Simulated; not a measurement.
Single-point calculation, with input and output: Ge

- system: Ge (I4/mmm, 4 atoms in the cell)
- method: DFT, PBE, plane waves, PAW, no spin polarisation

The structure was made by a generator, so it may or may not be a known phase.

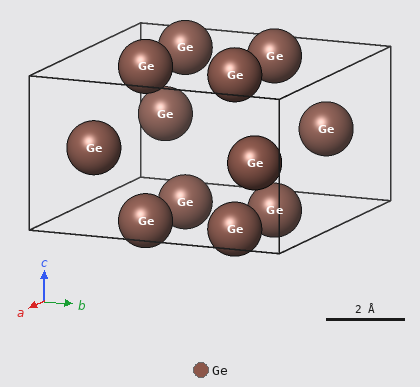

Figure 1. The input geometry (spheres-only view of the cell 2 times as large as that of the calculation, set on its symmetry axes, seen slightly off an axis).

Input file:
```yaml
crystal:
  lattice:
    - [-3.5266607, 3.5266607, 2.0351758]
    - [3.5266607, -3.5266607, 2.0351758]
    - [3.5266607, 3.5266607, -2.0351758]
  atoms:
    - { symbol: Ge, position: [0.678478, 0.678478, 0.356956] }
    - { symbol: Ge, position: [0.321522, 0.321522, 0.643044] }
    - { symbol: Ge, position: [0.321522, 0.678478, 0.0] }
    - { symbol: Ge, position: [0.678478, 0.321522, 0.0] }
basis:
  ecutwfc: 420
kpoints:
  mp_grid: { grid: [14, 14, 14], shift: [0.5, 0.5, 0.5] }
hamiltonian:
  xc: pbe
scf:
  occupations: { method: gaussian, width: 0.1 }
output:
  forces: true
  eigenvalues: true
  stress: true
```

Machine: 1 thread of Intel Xeon @ 2.50GHz (Skylake/Cascade Lake), 128 GiB of memory available, shared host.

Launched with:
```bash
dft run input.yaml --threads 1 --pin off --max-ram 3072MiB --backend cpu --events-out ev --progress --plain --runs-dir out
```

What the program printed:
```
Engine: dft, x86_64-unknown-linux-gnu
Pseudopotentials: kind: paw
Pseudopotential: Ge, paw, valence charge 14, recommended cutoff 420 eV (normal), Ge.paw
Functional definition: PBE
  parameter kappa = 0.804
  parameter beta = 0.06672455060314922
  exchange = pbe_x(kappa = kappa, mu = beta*pi^2/3)
  correlation = pbe_c(beta = beta)
Crystal: 4 atoms, lattice volume = 101.249 Å³
Basis set: ecut = 420 eV, 1939 PW (Γ), exchange–correlation on 80×80×80 points (8 copies of the dense FFT grid, shifted against one another)
Bands: 34, of which v1, the nominal top of the filled ones, is band 28 counted from 1 (27 counted from 0)
Symmetry: 16 space group operations
Space group: I4/mmm (ITA 139), of the structure as read, at distance tolerance 4.7e-5 Å
k-points: 240 of 2744
Non-local potential: Ge, projectors of the file, l = 0: 2, l = 1: 2, l = 2: 3, l = 3: 1
PAW form: soft (Blöchl's): semilocal exchange-correlation on the pseudo side does not see the compensation charge
PAW one-centre angular grid: Ge, 590 points (default); XC on 64 Gauss nodes
Initial density: superposition of atomic densities (neutral atoms: chi_scale 0, normalization atom), corrected by the library's trained network
Initial wavefunctions: pseudopotential atomic-orbital guess
Functional: x = pbe(κ = 0.804, μ = 0.2195149727645171), c = pbe(β = 0.06672455060314922)
SCF iter   1: F=—  HF=-17179.601644 eV  |F-HF|=—  |Δ(HF+E_count)|=         —  Δρ=1.07e-3  dr2=1.41e-3  ethr=1.77e-3  ⟨swp⟩=5.7  Hψ=30957  notcnv=0
preconditioner: auto → Kerker (q_TF=auto, 2.472 Å⁻¹)  [metal: Δε(μ)=0.019 eV  Ē_g=22.313 eV  σ=0.100 eV  W_gap=0.11  n_scr=16 (ndim 8)  ℏωp=27.6 eV  f_vac=0.133  D(μ)=0.22/eV (n_scr^D=0)]
SCF iter   2: F=—  HF=-17179.600433 eV  |F-HF|=—  |Δ(HF+E_count)|=   1.21e-3  Δρ=8.90e-4  dr2=8.18e-4  ethr=2.52e-6  ⟨swp⟩=2.0  Hψ=15594  notcnv=0
SCF iter   3: F=—  HF=-17179.600291 eV  |F-HF|=—  |Δ(HF+E_count)|=   1.42e-4  Δρ=5.00e-4  dr2=3.94e-4  ethr=1.46e-6  ⟨swp⟩=2.0  Hψ=12967  notcnv=0
SCF iter   4: F=—  HF=-17179.600320 eV  |F-HF|=—  |Δ(HF+E_count)|=   2.96e-5  Δρ=2.68e-4  dr2=9.73e-5  ethr=7.03e-7  ⟨swp⟩=2.6  Hψ=14550  notcnv=0
SCF iter   5: F=—  HF=-17179.600286 eV  |F-HF|=—  |Δ(HF+E_count)|=   3.43e-5  Δρ=1.71e-4  dr2=2.37e-5  ethr=1.74e-7  ⟨swp⟩=2.0  Hψ=9747  notcnv=0
SCF iter   6: F=—  HF=-17179.600275 eV  |F-HF|=—  |Δ(HF+E_count)|=   1.15e-5  Δρ=5.03e-5  dr2=1.78e-6  ethr=4.23e-8  ⟨swp⟩=2.0  Hψ=14555  notcnv=0
SCF iter   7: F=—  HF=-17179.600275 eV  |F-HF|=—  |Δ(HF+E_count)|=   4.50e-7  Δρ=3.40e-5  dr2=7.13e-7  ethr=3.17e-9  ⟨swp⟩=2.0  Hψ=8791  notcnv=0
SCF iter   8: F=-17179.600275 eV  HF=-17179.600275 eV  |F-HF|=7.36e-8  |Δ(HF+E_count)|=   2.08e-7  Δρ=9.01e-6  dr2=5.01e-8  ethr=1.79e-10  ⟨swp⟩=6.2  Hψ=35103  notcnv=0
SCF 1 converged in 8 iterations: F = -17179.600275 eV  dr2 = 5.01e-8
  greatest PAW one-centre occupation: 0.998 electrons in one spin orbital (limit 2), on the Ge atom at site 3 (counted from 0), in its partial waves of l = 2
```

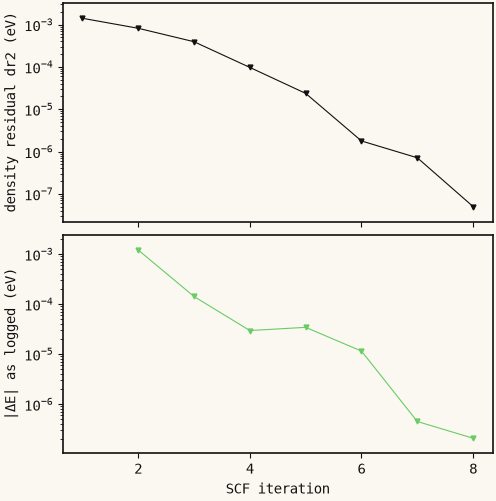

Figure 2. Convergence of the self-consistent field: density residual dr2 and size of the energy change against the SCF iteration. The residual falls at every step.

```
SCF converged after 8 iterations
Free energy (F): -17179.600275 eV
Harris-Foulkes:  -17179.600275 eV  (|F-HF|=7.36e-8)
Internal energy: -17179.599198 eV  (E = F + TS)
E sigma→0 (E₀):  -17179.599736 eV
Entropy (-TS):   -0.001077 eV (-0.269 meV/atom)
Fermi energy:    7.165233 eV
--- Per-component energies (eV) ---
  E_band       = -667.041339
  E_kinetic    = 443.182475
  E_local      = -10444.377560  (includes V_loc(G=0)·N_el)
  E_nonlocal   = 1672.207512
  E_hartree    = 4583.711755
  E_xc         = -300.942421
  E_vxc        = -256.553599  (∫ρ·V_xc dr)
  E_paw        = -8077.960432  (= ΣΔE_a)
  E_vpaw       = -1248.944589  (= ΣTr[D̂ρ^β])
  E_aug_tail   = 0.001554  (compensation charges beyond the density's cutoff)
  E_ewald      = -5055.422080
  E_smearing   = -0.001077  (= −TS)
  E_closure    = -0.000000  (closes the sum)
  Σ components = -17179.600275   (vs F -17179.600275, Δ=0.00e0)
--- Forces (eV/Å), atoms counted from 1 ---
  atom   1  Ge     0.00083875     0.00083875     0.00000000
  atom   2  Ge    -0.00083875    -0.00083875    -0.00000000
  atom   3  Ge     0.00083875    -0.00083875    -0.00000000
  atom   4  Ge    -0.00083875     0.00083875     0.00000000
  max |Σ_I F_I| component: 1.39e-17 eV/Å
--- Stress (GPa, compression-positive) ---
       -0.001351       0.000000       0.000000
        0.000000      -0.001351       0.000000
        0.000000      -0.000000       0.019087
  P = ⅓ Tr σ = 0.0055 GPa (0.055 kbar)
--- Band table (eV; the first three rows and the last of 240) ---
  k-point 0: bands = ["-17.5353", "-17.5350", "-17.5284", "-17.5249", "-17.4942", "-17.4942", "-17.4701", "-17.4181", "-17.4071", "-17.3959", "-17.3927", "-17.3839", "-17.3336", "-17.3311", "-17.3104", "-17.3027", "-17.3014", "-17.2739", "-17.2382", "-17.2273", "-5.0079", "-1.4956", "0.9543", "0.9735", "3.9740", "5.5086", "5.5234", "6.5331", "8.0220", "8.3313", "8.9622", "9.9815", "10.0445", "11.5003"]
  k-point 1: bands = ["-17.5366", "-17.5354", "-17.5299", "-17.5237", "-17.4925", "-17.4923", "-17.4673", "-17.4335", "-17.4077", "-17.3965", "-17.3942", "-17.3687", "-17.3368", "-17.3293", "-17.3053", "-17.3036", "-17.3006", "-17.2747", "-17.2406", "-17.2294", "-4.9336", "-1.7530", "0.9963", "1.0544", "4.2537", "5.4331", "5.4738", "6.1680", "7.8283", "8.7951", "9.2177", "9.8365", "10.0515", "11.9653"]
  k-point 2: bands = ["-17.5384", "-17.5358", "-17.5319", "-17.5218", "-17.4899", "-17.4894", "-17.4631", "-17.4483", "-17.4085", "-17.4019", "-17.3920", "-17.3556", "-17.3379", "-17.3268", "-17.3090", "-17.2993", "-17.2953", "-17.2764", "-17.2442", "-17.2327", "-4.8118", "-2.1022", "1.0604", "1.1484", "4.6452", "5.3362", "5.3544", "5.8472", "7.6376", "9.2382", "9.5807", "9.7035", "10.1689", "12.5875"]
  k-point 239: bands = ["-17.5659", "-17.5590", "-17.5174", "-17.4963", "-17.4960", "-17.4937", "-17.4402", "-17.4389", "-17.4026", "-17.3993", "-17.3855", "-17.3843", "-17.3708", "-17.2950", "-17.2912", "-17.2908", "-17.2802", "-17.2671", "-17.2623", "-17.2612", "-3.2684", "-3.1748", "-2.1638", "2.7397", "4.4497", "6.4185", "7.1268", "7.1824", "7.5081", "7.5724", "10.5667", "11.7242", "11.9250", "12.0176"]
```

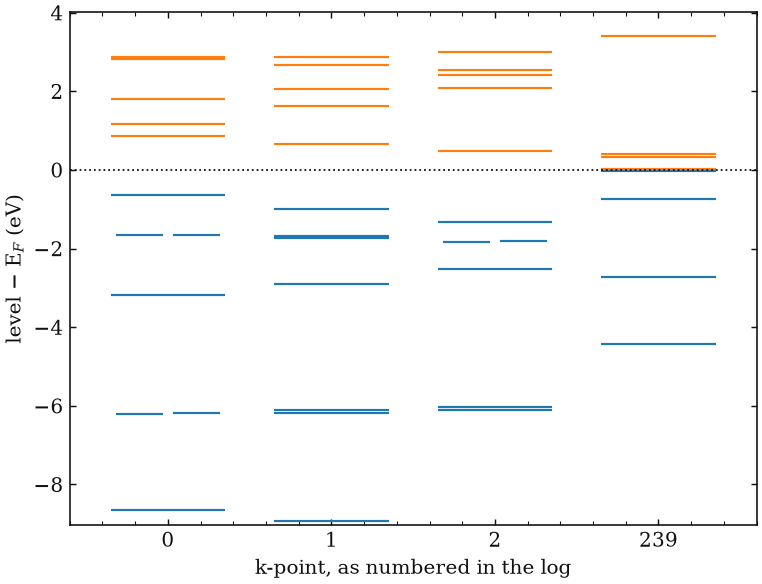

Figure 3. Kohn–Sham levels near the Fermi level (dotted) at the few k-points that the log prints; levels within 0.02 eV of each other stand side by side. The system is metallic on the full mesh.

Key numbers:

- outcome: converged
- space group (tolerance 0.01 Å): I4/mmm (139)
- electrons treated: 56
- free energy: −17179.6003 eV
- Fermi energy: 7.165 eV
- gap on the k-point mesh: none (metallic)
- pressure: 0.01 GPa
- largest force (length of the vector): 0.001 eV/Å
- wall time: 40 s
- peak memory: 0.83 GiB

Notes:

Settings chosen away from the usual ones: kpoints.mp_grid.shift set to [0.5, 0.5, 0.5].
